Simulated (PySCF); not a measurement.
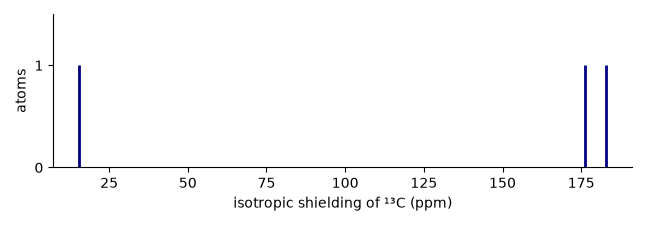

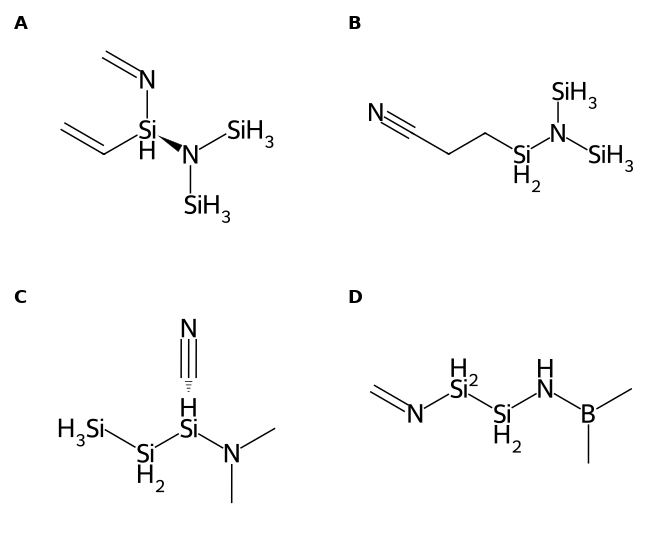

The sticks are computed shieldings of one of the molecules, for one fixed geometry (GFN2-xTB) with near-equal lines merged to their mean. Low shielding means a high chemical shift. Method: GIAO PBE0/pcSseg-1 NMR shielding, non-relativistic, gas phase (PySCF 2.14.0).

Question: Match the spectrum to a structure.

Answer: D, `C=N[SiH2][SiH2]NB(C)C`. Its 3 C atoms give lines at 15.6, 176.1, 182.8 ppm.

The geometry is semi-empirical. Around B, Si such bond lengths and angles can be off by a tenth of an ångström or more and by several degrees, and values that hang on the shape move with them.

Cost: 4 timed runs behind this (PBE0/pcSseg-1 NMR shielding; inputs of 20 to 21 atoms) needed 40 to 53 s of wall time each, on one thread of Arm Neoverse V2 or Intel Xeon Platinum 8488C. The hosts were shared with other jobs.
